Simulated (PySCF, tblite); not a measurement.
# C5H9N: tautomers, NMR shifts, electronic excitations, part 2 of 4

tblite 0.8.0 and PySCF 2.14.0. Atoms count from 0. The steps go on from the part before.

## 9. Geometry optimisation at PBE0-D3(BJ)/def2-SVP

This step treats C₅H₉N, `C=C/C=C(/C)N`.

The job: settings as JSON, then the geometry in Å.

```
{"job": {"xc": "PBE0", "basis": "def2-SVP", "d3": "d3bj", "grid": 1, "kind": "geom"}, "charge": 0, "multiplicity": 1}
C      2.631526    -0.336108     1.159296
C      1.525788     0.263979     0.721400
C      0.342141    -0.440746     0.307566
C     -0.801688     0.110334    -0.143266
C     -1.973660    -0.727781    -0.560741
N     -1.040138     1.470356    -0.194698
H      2.696279    -1.408669     1.238100
H      3.503799     0.220528     1.455061
H      1.507927     1.346163     0.670117
H      0.394769    -1.517734     0.368120
H     -2.854960    -0.455432     0.018998
H     -1.767801    -1.782700    -0.410205
H     -2.202684    -0.566251    -1.615072
H     -1.739081     1.772519    -0.853715
H     -0.231046     2.067521    -0.147235
```

What it wrote:

```text
step   0  E = -250.19451234  max force = 0.012641
step   1  E = -250.19611210  max force = 0.002209
step   2  E = -250.19614077  max force = 0.000287
step   3  E = -250.19614452  max force = 0.000273
optimisation converged
```

Wall time 60 s (1 thread of Intel Xeon at 2.50GHz, shared host); peak memory 0.52 GiB.

Step by step:

| step | energy from step 0 (eV) | largest force component (eV/Å) |
| --- | --- | --- |
| 0 | 0.0000 | 0.6500 |
| 1 | -0.0435 | 0.1136 |
| 2 | -0.0443 | 0.0148 |
| 3 | -0.0444 | 0.0140 |

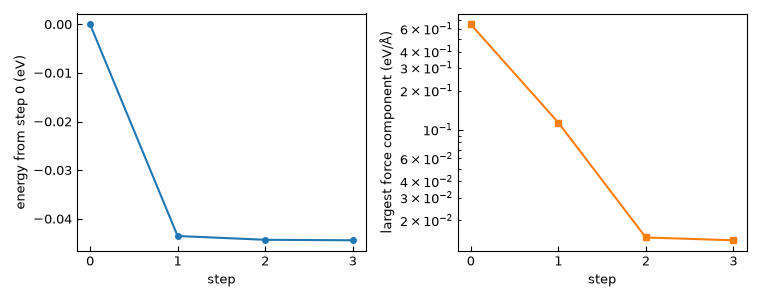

Energy and largest force along the relaxation.

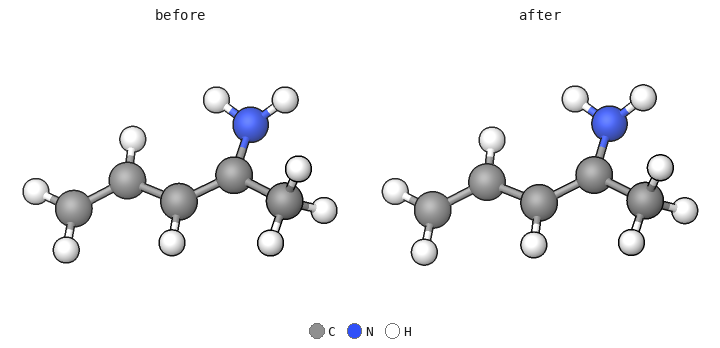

The geometry before (left) and after (right).

Distances of close pairs at the start and the end, largest changes first:

| bond | before (Å) | after (Å) | change (Å) |
| --- | --- | --- | --- |
| C0–H6 | 1.077 | 1.094 | +0.017 |
| C0–H7 | 1.076 | 1.092 | +0.016 |
| C1–H8 | 1.084 | 1.098 | +0.014 |
| C4–H10 | 1.089 | 1.103 | +0.013 |
| C4–H12 | 1.091 | 1.104 | +0.013 |
| C2–C3 | 1.347 | 1.360 | +0.013 |
| C2–H9 | 1.080 | 1.093 | +0.013 |
| C0–C1 | 1.332 | 1.345 | +0.013 |

The final coordinates are the input of the step that follows.

| at the end point | value |
| --- | --- |
| point group (found at 0.08 Å tolerance) | C1 |
| rotational constants (GHz, main isotopes) | 8.558, 1.938, 1.598 |
| dipole moment (D) | 2.49 |

## 10. Single point (C₅H₉N, C=C/C=C(/C)N): M06-2X/def2-TZVP

Geometry: PBE0-D3(BJ)/def2-SVP.

The job: settings as JSON, then the geometry in Å.

```
{"job": {"kind": "sp", "xc": "M06-2X", "basis": "def2-TZVP", "grid": 3}, "charge": 0, "multiplicity": 1}
C      2.647966    -0.342822     1.195736
C      1.525744     0.235990     0.733422
C      0.332920    -0.462467     0.312890
C     -0.807793     0.114395    -0.152035
C     -1.988743    -0.709112    -0.563484
N     -1.017045     1.474402    -0.234992
H      2.728488    -1.430143     1.289685
H      3.514821     0.250561     1.493848
H      1.517918     1.332400     0.675159
H      0.345124    -1.553033     0.381942
H     -2.874938    -0.443309     0.036324
H     -1.790098    -1.780342    -0.439139
H     -2.246007    -0.527507    -1.621653
H     -1.696024     1.784774    -0.917507
H     -0.205377     2.074563    -0.177294
```

What it wrote:

```text
coarse grid: 53272 points
cycle   1  E = -250.5959462105  dE =  9.043e-01  |g| = 3.970e-01  |ddm| = 2.768e+00
cycle   2  E = -250.6085074413  dE = -1.256e-02  |g| = 3.581e-01  |ddm| = 7.647e-01
cycle   3  E = -250.6393383511  dE = -3.083e-02  |g| = 8.192e-02  |ddm| = 3.660e-01
cycle   4  E = -250.6407832517  dE = -1.445e-03  |g| = 3.991e-02  |ddm| = 8.642e-02
cycle   5  E = -250.6411666051  dE = -3.834e-04  |g| = 4.360e-03  |ddm| = 3.638e-02
cycle   6  E = -250.6411716778  dE = -5.073e-06  |g| = 2.747e-03  |ddm| = 6.707e-03
final grid: 172768 points
cycle   7  E = -250.6424380144  dE = -6.707e-06  |g| = 3.298e-03  |ddm| = 1.940e-02
cycle   8  E = -250.6424372186  dE =  7.958e-07  |g| = 3.929e-03  |ddm| = 4.915e-03
cycle   9  E = -250.6424405084  dE = -3.290e-06  |g| = 3.156e-04  |ddm| = 2.710e-03
cycle  10  E = -250.6424405323  dE = -2.390e-08  |g| = 1.474e-04  |ddm| = 3.571e-04
cycle  11  E = -250.6424405380  dE = -5.763e-09  |g| = 4.411e-05  |ddm| = 2.490e-04
converged SCF energy = -250.6424405380
```

Run time: 69 s. Hardware: 1 thread of Intel Xeon at 2.50GHz, shared host; peak memory 0.74 GiB.

## 11. Single point (C₅H₉N, C=C/C=C(/C)N): M06-2X/def2-TZVP in ethanol

Geometry: PBE0-D3(BJ)/def2-SVP.

Settings changed since step 10:

```diff
@@ -1,2 +1,2 @@
-{"job": {"kind": "sp", "xc": "M06-2X", "basis": "def2-TZVP", "grid": 3}, "charge": 0, "multiplicity": 1}
+{"job": {"kind": "sp", "xc": "M06-2X", "basis": "def2-TZVP", "grid": 3, "solvent": "ethanol"}, "charge": 0, "multiplicity": 1}
 C      2.647966    -0.342822     1.195736
```

What it wrote:

```text
final grid: 172768 points
cycle   1  E = -250.6525987699  dE = -1.124e-03  |g| = 2.208e-02  |ddm| = 2.764e-01
cycle   2  E = -250.6526752901  dE = -7.652e-05  |g| = 1.949e-02  |ddm| = 6.086e-02
cycle   3  E = -250.6527758456  dE = -1.006e-04  |g| = 4.547e-03  |ddm| = 1.801e-02
cycle   4  E = -250.6527820175  dE = -6.172e-06  |g| = 1.685e-03  |ddm| = 7.629e-03
cycle   5  E = -250.6527836197  dE = -1.602e-06  |g| = 4.630e-04  |ddm| = 5.671e-03
cycle   6  E = -250.6527837156  dE = -9.589e-08  |g| = 1.689e-04  |ddm| = 9.180e-04
cycle   7  E = -250.6527837280  dE = -1.245e-08  |g| = 7.391e-05  |ddm| = 3.755e-04
cycle   8  E = -250.6527837301  dE = -2.099e-09  |g| = 1.515e-05  |ddm| = 1.567e-04
converged SCF energy = -250.6527837301
```

It took 74 s on 1 thread of Intel Xeon at 2.50GHz, shared host; peak memory 0.81 GiB.

## 12. Optimising the geometry with GFN2-xTB

This step treats C₅H₉N, `C=CCC(=C)N`.

The job: settings as JSON, then the geometry in Å.

```
{"job": {"kind": "relax", "xc": "GFN2-xTB", "basis": "xTB"}, "charge": 0, "multiplicity": 1}
C      2.034400     0.200600     0.330900
C      1.403900    -0.179600    -0.816800
C     -0.038400    -0.450900    -1.024000
C     -0.991800     0.021000     0.068300
C     -1.591600    -0.892700     0.899100
N     -1.225600     1.363000     0.210500
H      3.095000     0.350700     0.357800
H      1.478800     0.397900     1.258300
H      2.052200    -0.375800    -1.666000
H     -0.194600    -1.517400    -1.221100
H     -0.359000     0.068500    -1.956900
H     -1.423200    -1.960700     0.773300
H     -2.284600    -0.581000     1.687500
H     -0.407400     1.920500    -0.085400
H     -1.556900     1.651900     1.140700
```

What it wrote:

```text
step      E/eV     max force
  0    -493.60618    3.238
  1    -493.71821    2.079
  2    -493.78929    0.558
  3    -493.80175    0.357
  4    -493.81425    0.288
  5    -493.81876    0.209
  6    -493.82352    0.141
  7    -493.82686    0.129
  8    -493.82954    0.106
  9    -493.83085    0.075
 10    -493.83182    0.073
 11    -493.83280    0.082
 12    -493.83396    0.104
 13    -493.83506    0.091
 14    -493.83590    0.065
 15    -493.83648    0.060
 16    -493.83689    0.049
 17    -493.83722    0.046
 18    -493.83755    0.068
 19    -493.83798    0.086
 20    -493.83851    0.084
 21    -493.83908    0.076
 22    -493.83961    0.057
 23    -493.84006    0.050
 24    -493.84048    0.063
 25    -493.84084    0.048
 26    -493.84109    0.033
 27    -493.84123    0.031
 28    -493.84133    0.029
 29    -493.84142    0.025
 30    -493.84149    0.021
 31    -493.84154    0.020
 32    -493.84158    0.019
 33    -493.84166    0.027
 34    -493.84176    0.031
 35    -493.84185    0.025
 36    -493.84192    0.024
 37    -493.84197    0.018
 38    -493.84202    0.022
 39    -493.84208    0.020
 40    -493.84213    0.015
 41    -493.84216    0.012
 42    -493.84219    0.016
 43    -493.84222    0.017
 44    -493.84226    0.015
 45    -493.84229    0.012
 46    -493.84232    0.014
 47    -493.84236    0.018
 48    -493.84241    0.020
 49    -493.84245    0.019
 50    -493.84248    0.017
 51    -493.84251    0.012
 52    -493.84253    0.012
 53    -493.84255    0.012
 54    -493.84256    0.011
 55    -493.84257    0.011
 56    -493.84258    0.012
 57    -493.84260    0.014
 58    -493.84262    0.011
 59    -493.84263    0.010
 60    -493.84265    0.013
 61    -493.84268    0.018
 62    -493.84272    0.020
 63    -493.84278    0.018
 64    -493.84282    0.013
 65    -493.84285    0.011
 66    -493.84287    0.014
 67    -493.84289    0.013
 68    -493.84291    0.008
```

Relaxation path: (not every step is listed)

| step | energy from step 0 (eV) | largest force (eV/Å) |
| --- | --- | --- |
| 0 | 0.0000 | 3.2379 |
| 1 | -0.1120 | 2.0792 |
| 2 | -0.1831 | 0.5581 |
| 3 | -0.1956 | 0.3570 |
| 4 | -0.2081 | 0.2876 |
| 5 | -0.2126 | 0.2093 |
| 6 | -0.2173 | 0.1410 |
| 7 | -0.2207 | 0.1294 |
| 8 | -0.2234 | 0.1060 |
| 13 | -0.2289 | 0.0914 |
| 18 | -0.2314 | 0.0684 |
| 23 | -0.2339 | 0.0501 |
| 28 | -0.2352 | 0.0288 |
| 33 | -0.2355 | 0.0269 |
| 38 | -0.2358 | 0.0217 |
| 43 | -0.2360 | 0.0168 |
| 48 | -0.2362 | 0.0196 |
| 53 | -0.2364 | 0.0117 |
| 58 | -0.2364 | 0.0108 |
| 63 | -0.2366 | 0.0181 |
| 64 | -0.2366 | 0.0133 |
| 65 | -0.2367 | 0.0114 |
| 66 | -0.2367 | 0.0145 |
| 67 | -0.2367 | 0.0130 |
| 68 | -0.2367 | 0.0083 |

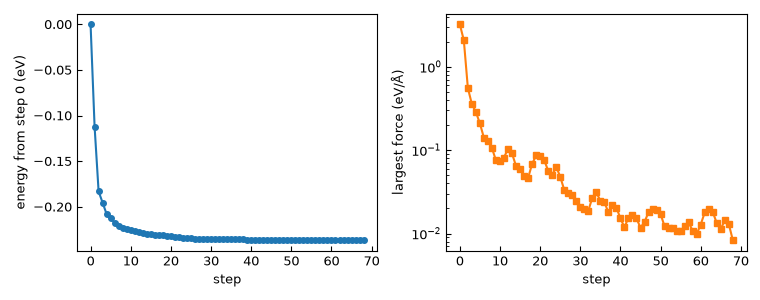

Energy and largest force along the relaxation.

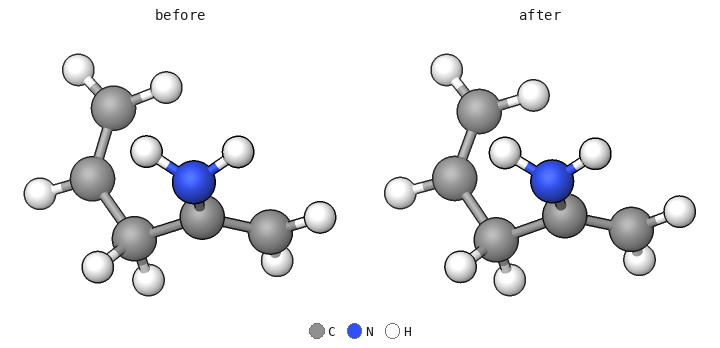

The geometry before (left) and after (right).

Distances of close pairs at the start and the end, largest changes first:

| bond | before (Å) | after (Å) | change (Å) |
| --- | --- | --- | --- |
| C0–C1 | 1.364 | 1.320 | -0.044 |
| C3–C4 | 1.373 | 1.330 | -0.043 |
| N5–H13 | 1.033 | 1.009 | -0.025 |
| C0–H7 | 1.099 | 1.078 | -0.021 |
| C2–C3 | 1.525 | 1.504 | -0.020 |
| C1–C2 | 1.482 | 1.502 | +0.020 |
| C2–H10 | 1.115 | 1.095 | -0.020 |
| C3–N5 | 1.370 | 1.390 | +0.020 |

The final coordinates are the input of the step that follows.

## 13. Vibrational analysis with GFN2-xTB

The job: settings as JSON, then the geometry in Å.

```
{"job": {"kind": "ir", "xc": "GFN2-xTB", "basis": "xTB"}, "charge": 0, "multiplicity": 1}
C      1.942530     0.175850     0.343250
C      1.398157    -0.164965    -0.809785
C     -0.060564    -0.441413    -1.039585
C     -0.942635    -0.021468     0.104314
C     -1.531615    -0.889477     0.921568
N     -1.145817     1.351151     0.179609
H      2.999866     0.355342     0.441608
H      1.356679     0.278206     1.242292
H      2.019142    -0.276317    -1.690473
H     -0.184979    -1.510498    -1.228501
H     -0.378060     0.088767    -1.943184
H     -1.416692    -1.948939     0.792805
H     -2.160673    -0.565825     1.732989
H     -0.371408     1.910664    -0.144025
H     -1.532758     1.674903     1.053295
```

What it wrote:

```text
mode    cm-1     km/mol
  1      66.8      1.24
  2     102.7      0.18
  3     172.0      1.27
  4     355.6     33.17
  5     378.7      0.51
  6     413.0      2.82
  7     449.1     10.34
  8     556.0      1.55
  9     616.2     55.96
 10     680.1    150.81
 11     716.0    102.43
 12     812.1     28.89
 13     881.8      1.10
 14     892.2     12.36
 15     928.1      0.35
 16     965.1      3.19
 17     984.1      2.37
 18    1027.2     13.58
 19    1074.0     12.93
 20    1092.7      5.98
 21    1157.1      2.49
 22    1288.5      9.87
 23    1290.9     14.89
 24    1341.9     49.89
 25    1413.5      3.07
 26    1416.7      7.23
 27    1454.2      9.06
 28    1513.0     44.89
 29    1717.9     17.77
 30    1725.0    148.52
 31    2942.4     32.46
 32    2971.7     27.27
 33    3042.7     52.72
 34    3099.4     19.68
 35    3111.4     37.86
 36    3122.8     54.97
 37    3153.8     38.27
 38    3441.3      3.62
 39    3491.3      0.45
ZPE 334.109  H(298)-E 355.665  G(298)-E 253.995 kJ/mol  S 341.00 J/(mol K)
```

Which atoms move in the most intense modes:

| cm⁻¹ | km/mol | atoms |
| --- | --- | --- |
| 616 | 56.0 | C3 31 %, C1 15 %, H13 14 % |
| 680 | 150.8 | H14 23 %, H11 18 %, H13 14 %, H12 13 % |
| 716 | 102.4 | H11 33 %, H12 24 %, N5 16 %, H14 12 % |
| 1342 | 49.9 | C3 43 %, C2 19 % |
| 1513 | 44.9 | H13 42 %, H14 39 %, N5 12 % |
| 1725 | 148.5 | C3 56 %, C4 34 % |
| 3043 | 52.7 | H8 91 % |
| 3123 | 55.0 | H6 59 %, H7 30 % |

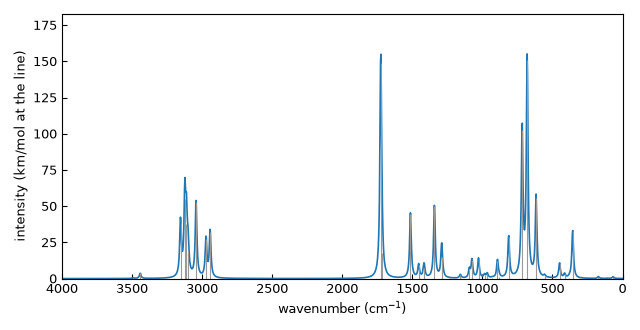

The infrared spectrum from these modes, unscaled. Lines are broadened to a width of 14 cm⁻¹ (Lorentzian).

## 14. Relaxing the molecule at PBE0-D3(BJ)/def2-SVP

This step treats C5H9N, `C=CCC(=C)N`.

Settings changed since step 13:

```diff
@@ -1,2 +1,2 @@
-{"job": {"kind": "ir", "xc": "GFN2-xTB", "basis": "xTB"}, "charge": 0, "multiplicity": 1}
+{"job": {"xc": "PBE0", "basis": "def2-SVP", "d3": "d3bj", "grid": 1, "kind": "geom"}, "charge": 0, "multiplicity": 1}
 C      1.942530     0.175850     0.343250
```

What it wrote:

```text
step   0  E = -250.18160660  max force = 0.012810
step   1  E = -250.18357778  max force = 0.002640
step   2  E = -250.18362779  max force = 0.000503
step   3  E = -250.18363745  max force = 0.000416
optimisation converged
```

Wall time 60 s (1 thread of Intel Xeon at 2.50GHz, shared host); peak memory 0.53 GiB.

Relaxation path:

| step | energy from step 0 (eV) | largest force component (eV/Å) |
| --- | --- | --- |
| 0 | 0.0000 | 0.6587 |
| 1 | -0.0536 | 0.1358 |
| 2 | -0.0550 | 0.0259 |
| 3 | -0.0553 | 0.0214 |

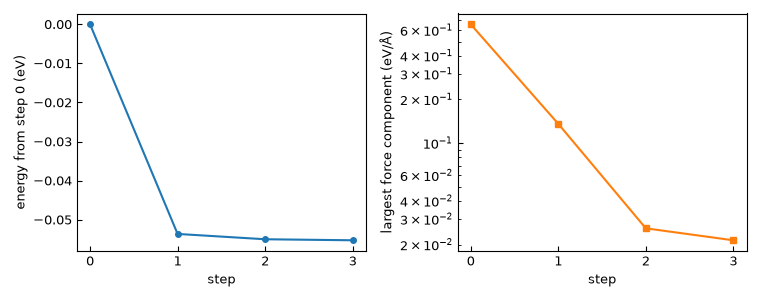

Energy and force, step by step.

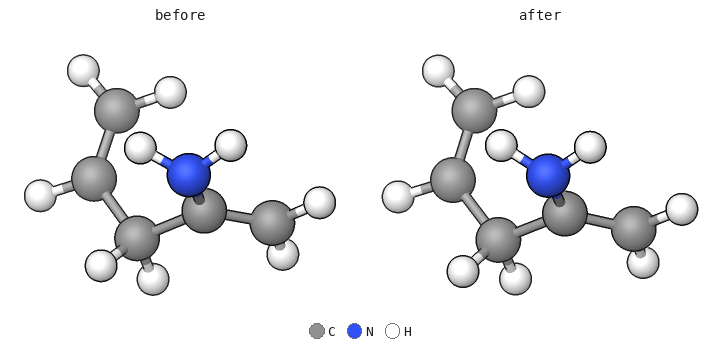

Before and after, at one scale.

Close pairs (by a distance rule), those that changed most:

| bond | before (Å) | after (Å) | change (Å) |
| --- | --- | --- | --- |
| C0–H7 | 1.078 | 1.095 | +0.017 |
| C4–H12 | 1.077 | 1.093 | +0.017 |
| C4–H11 | 1.073 | 1.090 | +0.017 |
| C0–H6 | 1.077 | 1.093 | +0.016 |
| C3–C4 | 1.330 | 1.345 | +0.016 |
| C0–C1 | 1.320 | 1.334 | +0.014 |
| C1–H8 | 1.083 | 1.097 | +0.013 |
| C2–H10 | 1.095 | 1.105 | +0.010 |

The next job starts from the end point, and lists it.

| at the end point | value |
| --- | --- |
| point group (found at 0.08 Å tolerance) | C1 |
| rotational constants (GHz, main isotopes) | 5.672, 2.532, 2.324 |
| dipole moment (D) | 1.36 |

## 15. Single point (C₅H₉N, C=CCC(=C)N): M06-2X/def2-TZVP

Geometry: PBE0-D3(BJ)/def2-SVP.

The job: settings as JSON, then the geometry in Å.

```
{"job": {"kind": "sp", "xc": "M06-2X", "basis": "def2-TZVP", "grid": 3}, "charge": 0, "multiplicity": 1}
C      1.974719     0.229788     0.335195
C      1.402232    -0.131215    -0.814717
C     -0.052136    -0.467044    -1.009988
C     -0.961609    -0.027771     0.105822
C     -1.604237    -0.909026     0.893354
N     -1.108813     1.347669     0.195581
H      3.046799     0.432992     0.394300
H      1.393455     0.319993     1.258451
H      2.028358    -0.224253    -1.710401
H     -0.150285    -1.555024    -1.155671
H     -0.398717    -0.005648    -1.952056
H     -1.502372    -1.980602     0.722090
H     -2.259772    -0.581419     1.704586
H     -0.286218     1.880926    -0.062397
H     -1.530969     1.685587     1.051843
```

What it wrote:

```text
coarse grid: 53272 points
cycle   1  E = -250.5903629685  dE =  8.688e-01  |g| = 3.934e-01  |ddm| = 2.750e+00
cycle   2  E = -250.6075993323  dE = -1.724e-02  |g| = 3.172e-01  |ddm| = 6.573e-01
cycle   3  E = -250.6308520111  dE = -2.325e-02  |g| = 6.677e-02  |ddm| = 2.897e-01
cycle   4  E = -250.6316690714  dE = -8.171e-04  |g| = 3.873e-02  |ddm| = 8.254e-02
cycle   5  E = -250.6320311911  dE = -3.621e-04  |g| = 4.124e-03  |ddm| = 3.165e-02
cycle   6  E = -250.6320347799  dE = -3.589e-06  |g| = 1.893e-03  |ddm| = 6.199e-03
final grid: 172768 points
cycle   7  E = -250.6331568911  dE = -7.260e-06  |g| = 2.210e-03  |ddm| = 1.737e-02
cycle   8  E = -250.6331567625  dE =  1.286e-07  |g| = 2.439e-03  |ddm| = 3.706e-03
cycle   9  E = -250.6331580623  dE = -1.300e-06  |g| = 2.529e-04  |ddm| = 1.830e-03
cycle  10  E = -250.6331580749  dE = -1.257e-08  |g| = 1.318e-04  |ddm| = 2.965e-04
cycle  11  E = -250.6331580792  dE = -4.306e-09  |g| = 3.401e-05  |ddm| = 1.659e-04
converged SCF energy = -250.6331580792
```

It took 72 s on 1 thread of Intel Xeon at 2.50GHz, shared host; peak memory 0.74 GiB.

## 16. Single point (C5H9N, C=CCC(=C)N): M06-2X/def2-TZVP in ethanol

Geometry: PBE0-D3(BJ)/def2-SVP.

Settings changed since step 15:

```diff
@@ -1,2 +1,2 @@
-{"job": {"kind": "sp", "xc": "M06-2X", "basis": "def2-TZVP", "grid": 3}, "charge": 0, "multiplicity": 1}
+{"job": {"kind": "sp", "xc": "M06-2X", "basis": "def2-TZVP", "grid": 3, "solvent": "ethanol"}, "charge": 0, "multiplicity": 1}
 C      1.974719     0.229788     0.335195
```

What it wrote:

```text
final grid: 172768 points
cycle   1  E = -250.6415725791  dE = -7.501e-04  |g| = 1.544e-02  |ddm| = 2.156e-01
cycle   2  E = -250.6416289601  dE = -5.638e-05  |g| = 1.177e-02  |ddm| = 4.813e-02
cycle   3  E = -250.6416636838  dE = -3.472e-05  |g| = 2.331e-03  |ddm| = 1.119e-02
cycle   4  E = -250.6416655965  dE = -1.913e-06  |g| = 1.305e-03  |ddm| = 7.368e-03
cycle   5  E = -250.6416661554  dE = -5.588e-07  |g| = 4.036e-04  |ddm| = 2.936e-03
cycle   6  E = -250.6416662046  dE = -4.920e-08  |g| = 5.905e-05  |ddm| = 6.937e-04
cycle   7  E = -250.6416662064  dE = -1.833e-09  |g| = 4.489e-05  |ddm| = 1.910e-04
converged SCF energy = -250.6416662064
```

It took 68 s on 1 thread of Intel Xeon at 2.50GHz, shared host; peak memory 0.82 GiB.

## 17. Tautomers: M06-2X/def2-TZVP

This step combines the energies above: geometries from PBE0-D3(BJ)/def2-SVP, zero-point and thermal terms from GFN2-xTB.

The job: settings as JSON, then the geometry in Å.

```
{"job": {"kind": "ta", "tautomers": ["C=CC=C(C)N", "C=CCC(=C)N"], "geom": {"xc": "PBE0", "basis": "def2-SVP", "d3": "d3bj", "grid": 1}, "level": {"xc": "M06-2X", "basis": "def2-TZVP", "grid": 3, "solvents": ["ethanol"]}}, "charge": 0, "multiplicity": 1}
C      1.851877    -1.427825     0.226877
C      1.184437    -0.378697     0.707823
C      0.580471     0.716994    -0.118963
C     -0.923026     0.830312     0.071583
C     -1.733156    -0.342609    -0.394397
N     -1.511484     1.829518     0.592673
H      2.264793    -2.193171     0.889072
H      2.016108    -1.556994    -0.848081
H      1.040831    -0.287116     1.792081
H      1.038006     1.684118     0.152691
H      0.799278     0.535499    -1.185245
H     -2.795731    -0.163343    -0.190438
H     -1.406865    -1.265971     0.109706
H     -1.590088    -0.505492    -1.475385
H     -0.825176     2.544470     0.857717
```

Output (the driver's rows laid out field by field):

```text
tautomers, M06-2X/def2-TZVP // PBE0-D3(BJ)/def2-SVP

row 1
  formula                 C5H9N
  charge                  0
  multiplicity            1
  smiles                  C=CCC(C)=N
  kept                    yes
  pieces                  1
  point_group             C1
  electronic              0.0
  enthalpy                0.0
  free_energy             0.0
  solution                ethanol 0.0
  share_gas               0.001669
  share_solution          ethanol 0.0009194

row 2
  formula                 C5H9N
  charge                  0
  multiplicity            1
  smiles                  C=C/C=C(/C)N
  kept                    yes
  pieces                  1
  point_group             C1
  electronic              -15.29
  enthalpy                -16.02
  free_energy             -15.85
  solution                ethanol -17.33
  share_gas               0.9983
  share_solution          ethanol 0.9991

row 3
  formula                 C5H9N
  charge                  0
  multiplicity            1
  smiles                  C=CCC(=C)N
  kept                    yes
  pieces                  1
  point_group             C1
  electronic              9.08
  enthalpy                8.12
  free_energy             10.12
  solution                ethanol 13.46
  share_gas               2.815e-05
  share_solution          ethanol 4.031e-06
```

Energies above the first form (kJ/mol, gas phase, 298 K for the thermal columns):

| no. | tautomer | electronic | enthalpy | free energy |
| --- | --- | --- | --- | --- |
| form 0 | C=CCC(C)=N | 0.0 | 0.0 | 0.0 |
| form 1 | C=C/C=C(/C)N | -15.3 | -16.0 | -15.8 |
| form 2 | C=CCC(=C)N | 9.1 | 8.1 | 10.1 |

Free energies in a continuum (kJ/mol, same sign): ethanol: form 0 0.0, form 1 -17.3, form 2 13.5.

Shares at 298 K in the gas phase: 0: 0 %, 1: 100 %, 2: 0 %.

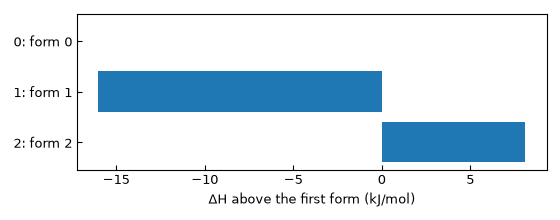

Energies above the first form, as enthalpies.

(Continued in part 3 of 4.)
